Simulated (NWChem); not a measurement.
**Run report: GeSi$_{2}$H$_{7}$, energy and gradient calculation (part 1 of 3)**

The run: energy and gradient calculation of GeSi$_{2}$H$_{7}$, multiplicity 2. Method and program: HF/STO-3G, UHF (NWChem 7.3.0).

The geometry comes from this level: PBE0-D4/def2-TZVP.

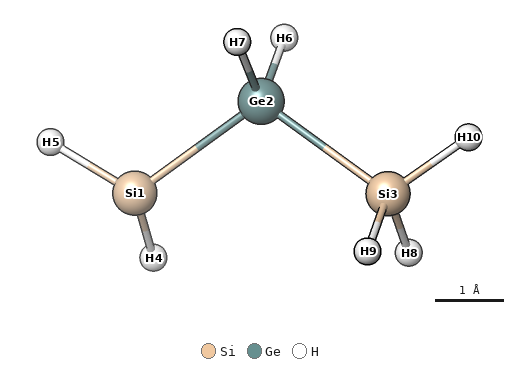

*The input geometry (ball-and-stick view, seen at a tilt; atoms are numbered from 1 in the order of the input). Sticks mark near contacts.*

Bond lengths as drawn: Ge–H 1.54 Å, Ge–Si 2.37 to 2.38 Å and H–Si 1.49 Å.

### Input
```
start a
memory stack 880 mb heap 220 mb global 1100 mb
charge 0

geometry units angstroms noautosym nocenter noautoz
 Si    -1.908200     0.629600    -0.839600
 Ge     0.377700     0.792800    -0.230000
 Si     1.004400    -1.091600     1.079700
 H     -2.226200    -0.640300    -1.549400
 H     -2.419900     1.784900    -1.627800
 H      1.277400     0.879600    -1.481900
 H      0.581700     2.087900     0.577400
 H      0.764500    -2.338000     0.305600
 H      0.188400    -1.133500     2.321500
 H      2.443200    -1.022500     1.447600
end

basis spherical bse
 * library STO-3G
end

scf
 doublet
 uhf
 thresh 1e-08
 maxiter 80
end

task scf gradient
```

Hardware: 1 thread of AMD EPYC (Zen 5), 16 GiB of memory available, shared host.

Launch command:
```bash
nwchem a.nw > a.out
```

### Log
```
Northwest Computational Chemistry Package (NWChem) 7.3.0
             --------------------------------------------------------

           Job information
           ---------------

    nwchem branch   = 7.3.0
    use scalapack   = T
    input           = a.nw
    prefix          = a.
    data base       = ./a.db
    status          = startup
    nproc           =        1

           Memory information
           ------------------

    heap     =     28835838 doubles =      220.0 Mbytes
    stack    =    115343355 doubles =      880.0 Mbytes
    global   =    144179200 doubles =     1100.0 Mbytes (distinct from heap & stack)
    total    =    288358393 doubles =     2200.0 Mbytes
    verify   = yes
    hardfail = no

           Directory information
           ---------------------

  0 permanent = .
  0 scratch   = .

                                NWChem Input Module
                                -------------------

 Scaling coordinates for geometry "geometry" by  1.889725989
 (inverse scale =  0.529177249)

                             Geometry "geometry" -> ""
                             -------------------------

 Output coordinates in angstroms (scale by  1.889725989 to convert to a.u.)

  No.       Tag          Charge          X              Y              Z
 ---- ---------------- ---------- -------------- -------------- --------------
    1 Si                  14.0000    -1.90820000     0.62960000    -0.83960000
    2 Ge                  32.0000     0.37770000     0.79280000    -0.23000000
    3 Si                  14.0000     1.00440000    -1.09160000     1.07970000
    4 H                    1.0000    -2.22620000    -0.64030000    -1.54940000
    5 H                    1.0000    -2.41990000     1.78490000    -1.62780000
    6 H                    1.0000     1.27740000     0.87960000    -1.48190000
    7 H                    1.0000     0.58170000     2.08790000     0.57740000
    8 H                    1.0000     0.76450000    -2.33800000     0.30560000
    9 H                    1.0000     0.18840000    -1.13350000     2.32150000
   10 H                    1.0000     2.44320000    -1.02250000     1.44760000

      Atomic Mass
      -----------

      Si                27.976930
      Ge                73.921900
      H                  1.007825

 Effective nuclear repulsion energy (a.u.)     319.7274060790

            Nuclear Dipole moment (a.u.)
            ----------------------------
        X                 Y               Z
 ---------------- ---------------- ----------------
     0.0799354093    34.9971583907    -7.5694864199

            XYZ format geometry
            -------------------
    10
 geometry
 Si                   -1.90820000     0.62960000    -0.83960000
 Ge                    0.37770000     0.79280000    -0.23000000
 Si                    1.00440000    -1.09160000     1.07970000
 H                    -2.22620000    -0.64030000    -1.54940000
 H                    -2.41990000     1.78490000    -1.62780000
 H                     1.27740000     0.87960000    -1.48190000
 H                     0.58170000     2.08790000     0.57740000
 H                     0.76450000    -2.33800000     0.30560000
 H                     0.18840000    -1.13350000     2.32150000
 H                     2.44320000    -1.02250000     1.44760000

 ==============================================================================
                                internuclear distances
 ------------------------------------------------------------------------------
       center one      |      center two      | atomic units |  angstroms
 ------------------------------------------------------------------------------
    2 Ge               |   1 Si               |     4.48132  |     2.37141
    3 Si               |   2 Ge               |     4.49542  |     2.37887
    4 H                |   1 Si               |     2.81410  |     1.48916
    5 H                |   1 Si               |     2.81424  |     1.48923
    6 H                |   2 Ge               |     2.91793  |     1.54410
    7 H                |   2 Ge               |     2.90968  |     1.53974
    8 H                |   3 Si               |     2.80947  |     1.48671
    9 H                |   3 Si               |     2.80908  |     1.48650
   10 H                |   3 Si               |     2.80945  |     1.48670
 ------------------------------------------------------------------------------
                         number of included internuclear distances:          9
 ==============================================================================

 ==============================================================================
                                 internuclear angles
 ------------------------------------------------------------------------------
        center 1       |       center 2       |       center 3       |  degrees
 ------------------------------------------------------------------------------
    2 Ge               |   1 Si               |   4 H                |   112.77
    2 Ge               |   1 Si               |   5 H                |   114.45
    4 H                |   1 Si               |   5 H                |   109.63
    1 Si               |   2 Ge               |   3 Si               |   109.94
    1 Si               |   2 Ge               |   6 H                |   110.92
    1 Si               |   2 Ge               |   7 H                |   108.69
    3 Si               |   2 Ge               |   6 H                |   109.72
    3 Si               |   2 Ge               |   7 H                |   110.04
    6 H                |   2 Ge               |   7 H                |   107.50
    2 Ge               |   3 Si               |   8 H                |   109.57
    2 Ge               |   3 Si               |   9 H                |   109.73
    2 Ge               |   3 Si               |  10 H                |   110.76
    8 H                |   3 Si               |   9 H                |   108.83
    8 H                |   3 Si               |  10 H                |   108.90
    9 H                |   3 Si               |  10 H                |   109.02
 ------------------------------------------------------------------------------
                            number of included internuclear angles:         15
 ==============================================================================

 Summary of "ao basis" -> "" (spherical)
 ------------------------------------------------------------------------------
       Tag                 Description            Shells   Functions and Types
 ---------------- ------------------------------  ------  ---------------------
 *                           STO-3G                   on all atoms

                      Basis "ao basis" -> "ao basis" (spherical)
                      -----
  [basis functions not shown]

 Summary of "ao basis" -> "ao basis" (spherical)
 ------------------------------------------------------------------------------
       Tag                 Description            Shells   Functions and Types
 ---------------- ------------------------------  ------  ---------------------
 Si                          STO-3G                  5        9   3s2p
 Ge                          STO-3G                  8       18   4s3p1d
 H                           STO-3G                  1        1   1s

                                 NWChem SCF Module
                                 -----------------

  ao basis        = "ao basis"
  functions       =    43
  atoms           =    10
  alpha electrons =    34
  beta  electrons =    33
  charge          =   0.00
  wavefunction    = UHF
  input vectors   = atomic
  output vectors  = ./a.movecs
  use symmetry    = F
  symmetry adapt  = F

 Summary of "ao basis" -> "ao basis" (spherical)
 ------------------------------------------------------------------------------
       Tag                 Description            Shells   Functions and Types
 ---------------- ------------------------------  ------  ---------------------
 Si                          STO-3G                  5        9   3s2p
 Ge                          STO-3G                  8       18   4s3p1d
 H                           STO-3G                  1        1   1s

 Forming initial guess at       0.0s

      Superposition of Atomic Density Guess
      -------------------------------------

 Sum of atomic energies:       -2625.78948682

      Non-variational initial energy
      ------------------------------

 Total energy =   -2625.306185
 1-e energy   =   -4329.371963
 2-e energy   =    1384.338372
 HOMO         =       0.085774
 LUMO         =       0.374048

 Starting SCF solution at       0.1s

 ----------------------------------------------
         Quadratically convergent UHF

 Convergence threshold     :          1.000E-08
 Maximum no. of iterations :           80
 Integral*density screening:          1.000E-10
 ----------------------------------------------

              iter       energy          gnorm     gmax       time
             ----- ------------------- --------- --------- --------
                 1    -2626.9902752605  2.88D-01  6.32D-02      0.3
                 2    -2627.0199003995  2.16D-02  4.21D-03      0.7
                 3    -2627.0201956935  3.40D-04  1.28D-04      1.3
                 4    -2627.0201957661  6.66D-08  2.54D-08      2.5
                 5    -2627.0201957661  9.40D-10  2.98D-10      3.2

       Final UHF  results
       ------------------

         Total SCF energy =  -2627.020195766072
      One electron energy =  -4322.190166018167
      Two electron energy =   1375.442564173097
 Nuclear repulsion energy =    319.727406078999

                       Sz =      0.5000
                 Sz(Sz+1) =      0.7500
                      S^2 =      0.7541

        Time for solution =      3.1s

          Final alpha eigenvalues
          -----------------------

              1
    1 -400.4967
    2  -67.9579
    3  -67.9016
    4  -50.3425
    5  -45.4060
    6  -45.4059
    7  -45.4059
    8   -6.4346
    9   -5.9435
   10   -5.9047
   11   -4.4765
   12   -4.4760
   13   -4.4756
   14   -3.9688
   15   -3.9683
   16   -3.9683
   17   -3.9422
   18   -3.9240
   19   -3.9234
   20   -0.7081
   21   -0.6648
   22   -0.6188
   23   -0.6152
   24   -0.6125
   25   -0.6124
   26   -0.6070
   27   -0.5746
   28   -0.4307
   29   -0.4226
   30   -0.4104
   31   -0.3923
   32   -0.3459
   33   -0.3007
   34   -0.2245
   35    0.3778
   36    0.4212
   37    0.4583
   38    0.4892
   39    0.5394
   40    0.5450
   41    0.5734
   42    0.6067
   43    0.6287

          Final beta eigenvalues
          ----------------------

              1
    1 -400.4967
    2  -67.9580
    3  -67.8918
    4  -50.3425
    5  -45.4060
    6  -45.4059
    7  -45.4058
    8   -6.4345
    9   -5.9435
   10   -5.8876
   11   -4.4762
   12   -4.4760
   13   -4.4756
   14   -3.9690
   15   -3.9684
   16   -3.9683
   17   -3.9156
   18   -3.9151
   19   -3.8976
   20   -0.6992
   21   -0.6329
   22   -0.6156
   23   -0.6139
   24   -0.6124
   25   -0.6121
   26   -0.6037
   27   -0.5546
   28   -0.4285
   29   -0.4217
   30   -0.4026
   31   -0.3860
   32   -0.3358
   33   -0.2888
   34    0.2365
   35    0.3901
   36    0.4343
   37    0.4672
   38    0.5031
   39    0.5394
   40    0.5668
   41    0.5867
   42    0.6205
   43    0.6447

                    UHF Final Alpha Molecular Orbital Analysis
                    ------------------------------------------

 Vector   20  Occ=1.000000D+00  E=-7.080764D-01
              MO Center=  7.2D-02, -4.6D-02,  1.3D-01, r^2= 4.5D+00
   Bfn.  Coefficient  Atom+Function         Bfn.  Coefficient  Atom+Function
  ----- ------------  ---------------      ----- ------------  ---------------
    33      0.429871   3 Si s                19      0.421599   2 Ge s
     6      0.376224   1 Si s                29     -0.179799   3 Si s
```

Cost: the NWChem run behind this (10 atoms in its input) took 4.2 s of wall time on one thread of AMD EPYC 9R45 (Zen 5). The machine was shared, so the time is rough.
